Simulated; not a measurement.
# Y: a changed input and its effect

System: Y (Im-3m, 1 atom in the cell).
Method of the first run: DFT PBE, scalar-relativistic, plane waves, PAW, no spin polarisation.

The structure was built on a prototype by a generator; it need not be a known phase. Text and figures count atoms from 1; the logs count them from 0 in places.

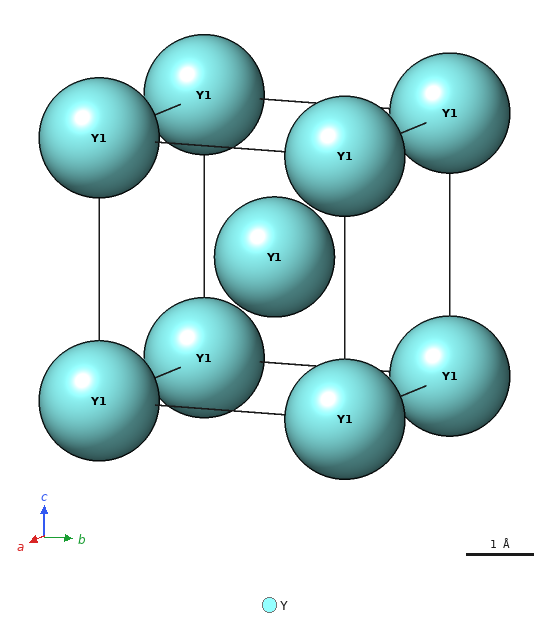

Fig. 1: The structure as given in the input (spheres-only view of the cell 2 times as large as that of the calculation, set on its symmetry axes, seen slightly off an axis; atoms are numbered from 1 in the order of the input).

Input file, the first run:
```yaml
crystal:
  lattice:
    - [-2.0222362337, 2.0222362337, 2.0222362337]
    - [2.0222362337, -2.0222362337, 2.0222362337]
    - [2.0222362337, 2.0222362337, -2.0222362337]
  atoms:
    - { symbol: "Y", position: [0.0, 0.0, 0.0] }
basis:
  ecutwfc: 600
  ecutrho_ratio: 5
kpoints:
  mp_grid: { grid: [8, 8, 8] }
hamiltonian:
  xc: pbe
scf:
  occupations: { method: gaussian, width: 0.05 }
output:
  forces: true
  stress: true
  eigenvalues: true
```

Hardware: 4 threads of an Arm (aarch64) CPU, shared host.

Output, shortened to warnings, some set-up lines, iterations and results (the first run):
```
Basis set: ecut = 600 eV, 1061 PW (Γ), exchange–correlation on 64×64×64 points (8 copies of the dense FFT grid, shifted against one another)
Symmetry: 48 space group operations
k-points: 29 of 512
Initial density: superposition of atomic densities (neutral atoms: chi_scale 0, normalization atom), corrected by the library's trained network
[...]
SCF iter   1: F=—  HF=-3848.544185 eV  |F-HF|=—  |Δ(HF+E_count)|=         —  Δρ=1.22e-3  dr2=2.18e-4  ethr=1.77e-3  ⟨swp⟩=5.6  Hψ=1725  notcnv=0
SCF iter   2: F=—  HF=-3848.544489 eV  |F-HF|=—  |Δ(HF+E_count)|=   3.04e-4  Δρ=7.70e-4  dr2=7.93e-5  ethr=1.99e-6  ⟨swp⟩=2.3  Hψ=707  notcnv=0
SCF iter   3: F=—  HF=-3848.544649 eV  |F-HF|=—  |Δ(HF+E_count)|=   1.60e-4  Δρ=1.35e-4  dr2=7.84e-6  ethr=7.21e-7  ⟨swp⟩=3.0  Hψ=448  notcnv=0
SCF iter   4: F=—  HF=-3848.544648 eV  |F-HF|=—  |Δ(HF+E_count)|=   6.85e-7  Δρ=8.14e-5  dr2=1.76e-6  ethr=7.12e-8  ⟨swp⟩=2.2  Hψ=389  notcnv=0
SCF iter   5: F=-3848.544648 eV  HF=-3848.544648 eV  |F-HF|=2.37e-9  |Δ(HF+E_count)|=   6.09e-7  Δρ=8.70e-6  dr2=1.35e-8  ethr=1.60e-8  ⟨swp⟩=2.2  Hψ=423  notcnv=0
SCF iter   6: F=-3848.544648 eV  HF=-3848.544648 eV  |F-HF|=1.89e-9  |Δ(HF+E_count)|=   1.35e-9  Δρ=3.45e-6  dr2=2.71e-9  ethr=1.23e-10  ⟨swp⟩=2.2  Hψ=975  notcnv=0
SCF 1 converged in 6 iterations: F = -3848.544648 eV  dr2 = 2.71e-9
SCF converged after 6 iterations
Free energy (F): -3848.544648 eV
Harris-Foulkes:  -3848.544648 eV  (|F-HF|=1.89e-9)
Internal energy: -3848.540438 eV  (E = F + TS)
E sigma→0 (E₀):  -3848.542543 eV
Entropy (-TS):   -0.004209 eV (-4.209 meV/atom)
Fermi energy:    9.397171 eV
--- Per-component energies (eV) ---
  E_band       = -123.017175
  E_kinetic    = 304.315509
  E_local      = -615.982785  (includes V_loc(G=0)·N_el)
  E_nonlocal   = 50.073217
  E_hartree    = 195.095075
  E_xc         = -172.800936
  E_vxc        = -198.349678  (∫ρ·V_xc dr)
  E_paw        = -2825.350370  (= ΣΔE_a)
  E_vpaw       = -53.262336  (= ΣTr[D̂ρ^β])
  E_aug_tail   = 0.000001  (compensation charges beyond the density's cutoff)
  E_ewald      = -783.890149
  E_smearing   = -0.004209  (= −TS)
  E_closure    = 0.000000  (closes the sum)
  Σ components = -3848.544648   (vs F -3848.544648, Δ=0.00e0)
--- Forces (eV/Å), atoms counted from 1 ---
  atom   1  Y     -0.00000000     0.00000000     0.00000000
  max |Σ_I F_I| component: 2.52e-32 eV/Å
--- Stress (GPa, compression-positive) ---
       -0.076116       0.000000      -0.000000
        0.000000      -0.076116      -0.000000
       -0.000000       0.000000      -0.076116
  P = ⅓ Tr σ = -0.0761 GPa (-0.761 kbar)
```

For the second run the input was changed thus:
```diff
-    - [-2.0222362337, 2.0222362337, 2.0222362337]
-    - [2.0222362337, -2.0222362337, 2.0222362337]
-    - [2.0222362337, 2.0222362337, -2.0222362337]
+    - [-2.0195363156, 2.0195363156, 2.0195363156]
+    - [2.0195363156, -2.0195363156, 2.0195363156]
+    - [2.0195363156, 2.0195363156, -2.0195363156]
```

Predict how the results change.

The energy is the same within 0.01 meV per atom. The pressure goes from −0.08 to 0.08 GPa. The volume per atom goes from 33.08 to 32.95 Å³. The cell is scaled evenly with the atoms at fixed fractional positions, so −ΔP/Δ ln V estimates the bulk modulus midway between the two volumes: about 39 GPa. The number of SCF iterations is the same.

Output, shortened to warnings, some set-up lines, iterations and results (the second run):
```
Basis set: ecut = 600 eV, 1061 PW (Γ), exchange–correlation on 64×64×64 points (8 copies of the dense FFT grid, shifted against one another)
Symmetry: 48 space group operations
k-points: 29 of 512
Initial density: superposition of atomic densities (neutral atoms: chi_scale 0, normalization atom), corrected by the library's trained network
[...]
SCF iter   1: F=—  HF=-3848.544201 eV  |F-HF|=—  |Δ(HF+E_count)|=         —  Δρ=1.20e-3  dr2=2.07e-4  ethr=1.77e-3  ⟨swp⟩=5.6  Hψ=1732  notcnv=0
SCF iter   2: F=—  HF=-3848.544489 eV  |F-HF|=—  |Δ(HF+E_count)|=   2.89e-4  Δρ=7.62e-4  dr2=7.59e-5  ethr=1.88e-6  ⟨swp⟩=2.4  Hψ=706  notcnv=0
SCF iter   3: F=—  HF=-3848.544647 eV  |F-HF|=—  |Δ(HF+E_count)|=   1.58e-4  Δρ=1.35e-4  dr2=7.51e-6  ethr=6.90e-7  ⟨swp⟩=3.0  Hψ=448  notcnv=0
SCF iter   4: F=—  HF=-3848.544647 eV  |F-HF|=—  |Δ(HF+E_count)|=   4.57e-7  Δρ=8.13e-5  dr2=1.72e-6  ethr=6.83e-8  ⟨swp⟩=2.2  Hψ=389  notcnv=0
SCF iter   5: F=-3848.544646 eV  HF=-3848.544646 eV  |F-HF|=6.80e-10  |Δ(HF+E_count)|=   6.07e-7  Δρ=8.25e-6  dr2=1.15e-8  ethr=1.56e-8  ⟨swp⟩=2.2  Hψ=423  notcnv=0
SCF iter   6: F=-3848.544646 eV  HF=-3848.544646 eV  |F-HF|=1.72e-9  |Δ(HF+E_count)|=   2.32e-9  Δρ=3.31e-6  dr2=2.48e-9  ethr=1.04e-10  ⟨swp⟩=2.1  Hψ=974  notcnv=0
SCF 1 converged in 6 iterations: F = -3848.544646 eV  dr2 = 2.48e-9
SCF converged after 6 iterations
Free energy (F): -3848.544646 eV
Harris-Foulkes:  -3848.544646 eV  (|F-HF|=1.72e-9)
Internal energy: -3848.540491 eV  (E = F + TS)
E sigma→0 (E₀):  -3848.542569 eV
Entropy (-TS):   -0.004155 eV (-4.155 meV/atom)
Fermi energy:    9.443141 eV
--- Per-component energies (eV) ---
  E_band       = -122.439807
  E_kinetic    = 304.395169
  E_local      = -614.532160  (includes V_loc(G=0)·N_el)
  E_nonlocal   = 50.084718
  E_hartree    = 194.637070
  E_xc         = -172.832141
  E_vxc        = -198.392255  (∫ρ·V_xc dr)
  E_paw        = -2825.355017  (= ΣΔE_a)
  E_vpaw       = -53.268219  (= ΣTr[D̂ρ^β])
  E_aug_tail   = 0.000001  (compensation charges beyond the density's cutoff)
  E_ewald      = -784.938132
  E_smearing   = -0.004155  (= −TS)
  E_closure    = -0.000000  (closes the sum)
  Σ components = -3848.544646   (vs F -3848.544646, Δ=0.00e0)
--- Forces (eV/Å), atoms counted from 1 ---
  atom   1  Y     -0.00000000     0.00000000    -0.00000000
  max |Σ_I F_I| component: 1.46e-32 eV/Å
--- Stress (GPa, compression-positive) ---
        0.079444       0.000000       0.000000
        0.000000       0.079444       0.000000
        0.000000      -0.000000       0.079444
  P = ⅓ Tr σ = 0.0794 GPa (0.794 kbar)
```

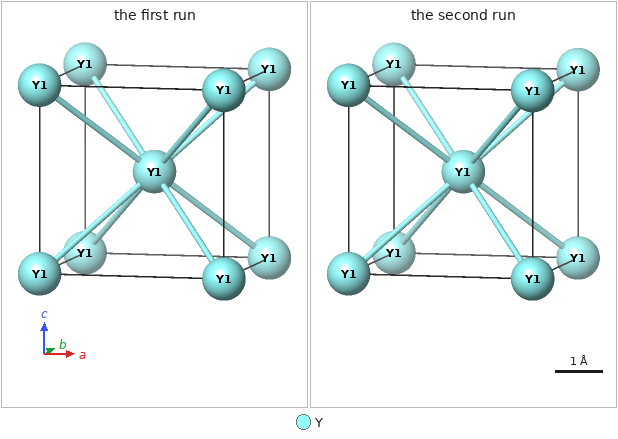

Fig. 2: The two input geometries at one scale (ball-and-stick view of the cell 2 times as large as that of the calculation, set on its symmetry axes, seen slightly off an axis). The atoms keep their places relative to the cell (all moves are under 0.005 Å). The drawn cell changes as follows: a = b = c 4.044 → 4.039 Å (−0.1 %); the volume changes by −0.4 %. Among the contacts that change: Y1–Y1 3.503 → 3.498 Å.

The two runs side by side:

```tsv
quantity	the first run	the second run
outcome	converged	converged
free energy per atom (eV)	−3848.5446	−3848.5446
energy per atom, smearing taken to zero (eV)	−3848.5425	−3848.5426
gap on the mesh (eV)	0.00	0.00
pressure (GPa)	−0.08	0.08
volume per atom (Å³)	33.08	32.95
largest force (eV/Å)	0.000	0.000
SCF iterations	6	6
irreducible k-points	29	29
plane waves at Γ	1061	1061
```

Cost: of two timed runs behind this (PBE single point), the shorter took 0.32 s of wall time and the longer 0.5 s, on 4 threads (processor not recorded). The program was a development build.
